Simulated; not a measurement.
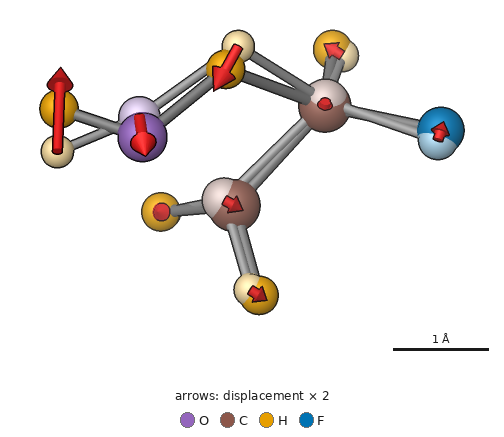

A saddle-point search of C2H5FO (coarse preliminary run). The starting structure is drawn faded, the final one solid; red arrows show the displacements, magnified 2 times. The two geometries are superimposed by the best rigid fit.

The picture is a ball-and-stick view, seen at a tilt.

The reaction that was planned forms O1–H8 and breaks O1–C2, C5–H8 (atoms numbered from 1 in input order).

Computed with an electronic-structure code, RKS PBE0-D4/def2-SVP.

The input:
```yaml
crystal:
  periodic: [false, false, false]
  atoms:
    - {symbol: O, position_ang: [-1.328802, -0.244196, 0.282219]}
    - {symbol: C, position_ang: [0.184258, -0.574981, -0.247260]}
    - {symbol: H, position_ang: [0.078528, -0.897382, -1.290825]}
    - {symbol: H, position_ang: [0.610215, -1.344673, 0.408823]}
    - {symbol: C, position_ang: [0.633399, 0.820974, 0.024191]}
    - {symbol: F, position_ang: [1.556262, 0.916693, 1.027050]}
    - {symbol: H, position_ang: [0.964697, 1.395426, -0.853395]}
    - {symbol: H, position_ang: [-0.701928, 0.886190, 0.400815]}
    - {symbol: H, position_ang: [-1.996429, -0.957951, 0.248481]}
basis:
  gaussian: {orbitals: def2-SVP}
hamiltonian: {xc: pbe0, dispersion: d4}
saddle:
  f_tol: 0.04
  max_steps: 70
  order_check: false
  mode_guess:
    - [-0.4414, 1.0730, 0.4149]
    - [0.9244, -0.2021, -0.3235]
    - [0.0000, 0.0000, 0.0000]
    - [0.0000, 0.0000, 0.0000]
    - [0.9614, -0.0470, -0.2712]
    - [0.0000, 0.0000, 0.0000]
    - [0.0000, 0.0000, 0.0000]
    - [-1.4443, -0.8239, 0.1798]
    - [0.0000, 0.0000, 0.0000]
```

**What happened in the run?**

The search converged after 24 steps with a largest force component of 0.0027 eV/Å and a curvature of −32.01 eV/Å² along the mode that it followed. H9 moves most after the best rigid fit: 0.55 Å. By element the largest moves are H 0.55 Å, O 0.33 Å, C 0.12 Å, F 0.11 Å. Near-neighbour distances that change, for instance: O1–C2 1.637 → 1.799 Å, C5–H8 1.389 → 1.497 Å, O1–H8 1.298 → 1.197 Å, C2–C5 1.491 → 1.418 Å. Bond angles that change, for instance: H4–C2–C5 115.5° → 119.6°, C2–C5–H7 115.7° → 119.1°, C2–C5–F6 113.7° → 116.6°.

The run behind this (9 atoms in its input) took 60 s on 4 threads (processor not recorded). The program was a development build.
